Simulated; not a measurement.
GeCl$_{3}$: geometry relaxation

- system: GeCl$_{3}$, multiplicity 2
- method: wB97X-V/def2-SVP, UKS

Figures and captions count atoms from 1; the log counts them from 0 in places.

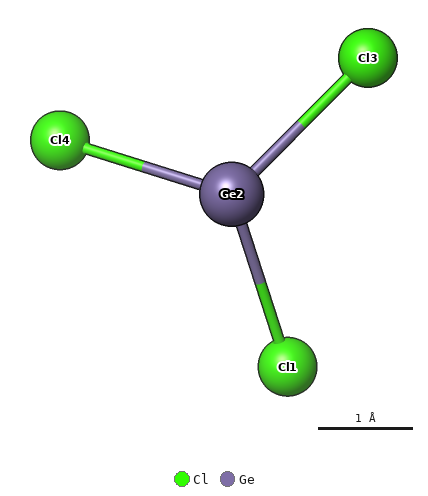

Fig. 1: The input geometry (ball-and-stick view, seen on its broad side; atoms are numbered from 1 in the order of the input). Sticks mark near contacts. Bond lengths as drawn: Cl–Ge 2.13 Å.

### Results in brief

| quantity | value |
| --- | --- |
| outcome | converged |
| total energy | −3456.605218 hartree |
| basis functions | 86 |
| largest force | 0.002 eV/Å |
| ⟨S²⟩ | 0.755 |
| SCF solution under orbital rotations | stable |
| dipole moment | 1.32 D |
| hardware | 1 thread of AMD EPYC (Zen 5), 32 GiB of memory available, shared host |
| wall time | 22 s |
| peak memory | 0.44 GiB |

### Input
```yaml
crystal:
  periodic: [false, false, false]
  atoms:
    - {symbol: Cl, position_ang: [-1.177700, -0.012800, 1.700700]}
    - {symbol: Ge, position_ang: [0.102400, 0.090600, 0.006200]}
    - {symbol: Cl, position_ang: [1.117900, -1.767600, -0.185300]}
    - {symbol: Cl, position_ang: [-1.095100, 0.385600, -1.725800]}
basis:
  gaussian: {orbitals: def2-SVP}
hamiltonian: {xc: {name: wB97X-V}}
relax: {}
magnetization: {spin_polarized: true, initial_magnetization: 1}
```

Launch command:
```bash
dft run input.yaml --threads 1 --pin off --max-ram 3480MiB --events-out events.jsonl --progress --plain --runs-dir runs
```

### The program's output
```
The last accepted step is kept in runs//last_step.txt (removed where the run ends without a failure and the disk answers)
Functional definition: wB97X-V
  name "wB97X-V"
  parameter omega = 0.3/bohr
  parameter cx = 0.167
  parameter cx1 = 0.603
  parameter cx2 = 1.194
  parameter css0 = 0.556
  parameter css1 = -0.257
  parameter cos0 = 1.219
  parameter cos1 = -1.850
  parameter b = 6.0
  parameter c = 0.01
  exchange = spin_sum(e_x_unif_sr(omega)*poly(b97_u_x, 1 - cx, cx1, cx2)) + cx*exact_x_sr(omega) + exact_x_lr(omega)
  correlation = spin_sum(e_c_pw_same_spin*poly(b97_u_same, css0, css1))
      + integral(e_c_pw_opposite_spin*poly(b97_u_opposite, cos0, cos1)) + vv10(b, c)
845 factors; integrals over basis functions are off by at most 3.0e-4 eV
235 factors; integrals over basis functions are off by at most 4.7e-7 eV
mean field evaluation 1: about -94057.4016 eV, gradient 1.7e1 eV
mean field evaluation 2: about -94057.9245 eV, gradient 1.7e1 eV
mean field evaluation 4: about -94058.9808 eV, gradient 6.4e-1 eV
mean field evaluation 8: about -94059.0006 eV, gradient 2.0e-2 eV
mean field evaluation 16: about -94059.0006 eV, gradient 5.2e-5 eV
mean field -94059.00060060 eV, -3456.6045165916 hartree, gradient 5.2e-5 eV, S^2 0.753972; 0 other end points of the search recorded, 0 dependent functions left out
the calculation of the forces begins
reference -94059.00059980 eV, -3456.6045165622 hartree; 42, 41 occupied and 44, 45 virtual orbitals, 845 factors
relax step   1: F+E_penalty+E_count = -94059.00060060 eV  Δ(F+E_penalty+E_count) = +0.000e0 eV  max|allowed force component| = 4.305e-1 eV/Å  Δτ_max = 0.0000 Å  (29 SCF iters, accepted)
these checks for a lower state are left out or cut short: starts, cluster_reference, orbital_swaps, neighbouring_geometries, increment
845 factors; integrals over basis functions are off by at most 2.7e-4 eV
235 factors; integrals over basis functions are off by at most 4.7e-7 eV
mean field -94059.01960413 eV, -3456.6052149584 hartree, gradient 7.5e-5 eV, S^2 0.754481; 0 other end points of the search recorded, 0 dependent functions left out
the calculation of the forces begins
reference -94059.01960330 eV, -3456.6052149279 hartree; 42, 41 occupied and 44, 45 virtual orbitals, 845 factors
relax step   2: F+E_penalty+E_count = -94059.01960413 eV  Δ(F+E_penalty+E_count) = -1.900e-2 eV  max|allowed force component| = 2.970e-2 eV/Å  Δτ_max = 0.0218 Å  (32 SCF iters, accepted)
these checks for a lower state are left out or cut short: starts, cluster_reference, orbital_swaps, neighbouring_geometries, increment
845 factors; integrals over basis functions are off by at most 2.6e-4 eV
235 factors; integrals over basis functions are off by at most 4.7e-7 eV
mean field -94059.01968131 eV, -3456.6052177948 hartree, gradient 2.2e-5 eV, S^2 0.754518; 0 other end points of the search recorded, 0 dependent functions left out
the calculation of the forces begins
reference -94059.01968048 eV, -3456.6052177641 hartree; 42, 41 occupied and 44, 45 virtual orbitals, 845 factors
relax step   3: F+E_penalty+E_count = -94059.01968131 eV  Δ(F+E_penalty+E_count) = -7.718e-5 eV  max|allowed force component| = 1.497e-3 eV/Å  Δτ_max = 0.0024 Å  (27 SCF iters, accepted)
845 factors; integrals over basis functions are off by at most 2.6e-4 eV
235 factors; integrals over basis functions are off by at most 4.7e-7 eV
mean field evaluation 32: about -94057.8607 eV, gradient 1.7e1 eV
```

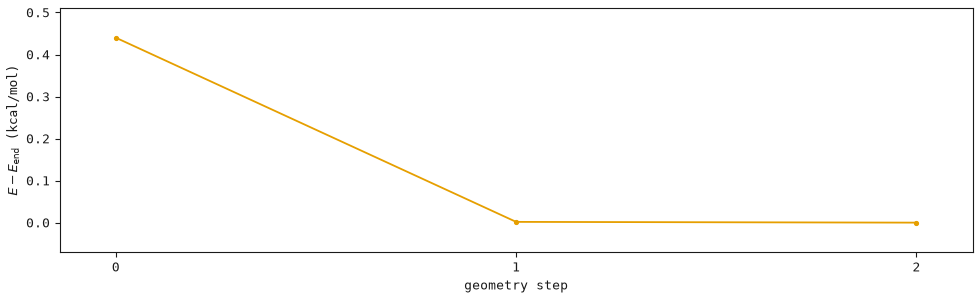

Fig. 2: Progress of the relaxation, step by step (the first geometry is step 0 here and step 1 in the log).

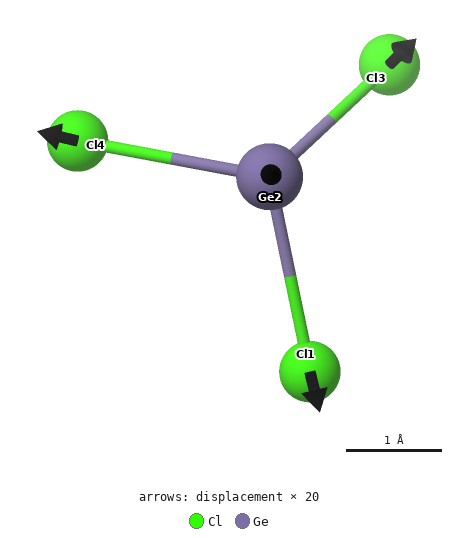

Fig. 3: The starting structure with the displacements as black arrows, magnified 20 times (ball-and-stick view, seen at a tilt). The two geometries are laid on each other by the best rigid fit. After 2 geometry steps the energy has fallen by 0.44 kcal/mol. The largest force component goes from 0.43 to 0.0015 eV/Å. The largest moves after the best rigid fit, 0.022 Å, are those of Cl1, Cl3 and Cl4. By element the largest moves are Cl 0.022 Å, Ge 0.013 Å. Among the contacts that change: Cl1–Ge2 2.126 → 2.153 Å. (Atoms are counted from 1 in the order of the input.)

```
mean field -94059.01968131 eV, -3456.6052177948 hartree, gradient 2.2e-5 eV, S^2 0.754518; 1 other end points of the search recorded, 0 dependent functions left out
the calculation of the forces begins
reference -94059.01968048 eV, -3456.6052177641 hartree; 42, 41 occupied and 44, 45 virtual orbitals, 845 factors
Total energy: -94059.01968048 eV, -3456.6052177641 hartree
Atom 0 at    -1.189194    -0.010969     1.719728 Å, force    -0.000366     0.000676     0.001469 eV/Å
Atom 1 at     0.110712     0.100119     0.007582 Å, force    -0.000817    -0.000916    -0.000109 eV/Å
Atom 2 at     1.131550    -1.785003    -0.187128 Å, force     0.001497    -0.000761    -0.000051 eV/Å
Atom 3 at    -1.105568     0.391654    -1.744382 Å, force    -0.000314     0.001001    -0.001309 eV/Å
Dipole moment:     0.180578     0.205916     0.028404 e Å
```

### Trajectory as extended XYZ (Å, eV, eV/Å), 3 frames, from step=1 to step=3
```
4
Properties=species:S:1:pos:R:3:forces:R:3 step=1 energy=-94059.00060
Cl   -1.1777   -0.0128    1.7007   -0.2977  -0.0295   0.3863
Ge    0.1024    0.0906    0.0062    0.3497   0.3989   0.0551
Cl    1.1179   -1.7676   -0.1853    0.2267  -0.4305  -0.0449
Cl   -1.0951    0.3856   -1.7258   -0.2786   0.0611  -0.3965
4
Properties=species:S:1:pos:R:3:forces:R:3 step=2 energy=-94059.01960
Cl   -1.1885   -0.0105    1.7195   -0.0182  -0.0045   0.0199
Ge    0.1091    0.0983    0.0073    0.0260   0.0297   0.0042
Cl    1.1318   -1.7841   -0.1870    0.0094  -0.0256  -0.0027
Cl   -1.1049    0.3921   -1.7440   -0.0172   0.0003  -0.0213
4
Properties=species:S:1:pos:R:3:forces:R:3 step=3 energy=-94059.01968
Cl   -1.1892   -0.0110    1.7197   -0.0004   0.0007   0.0015
Ge    0.1107    0.1001    0.0076   -0.0008  -0.0009  -0.0001
Cl    1.1316   -1.7850   -0.1871    0.0015  -0.0008  -0.0001
Cl   -1.1056    0.3917   -1.7444   -0.0003   0.0010  -0.0013
```
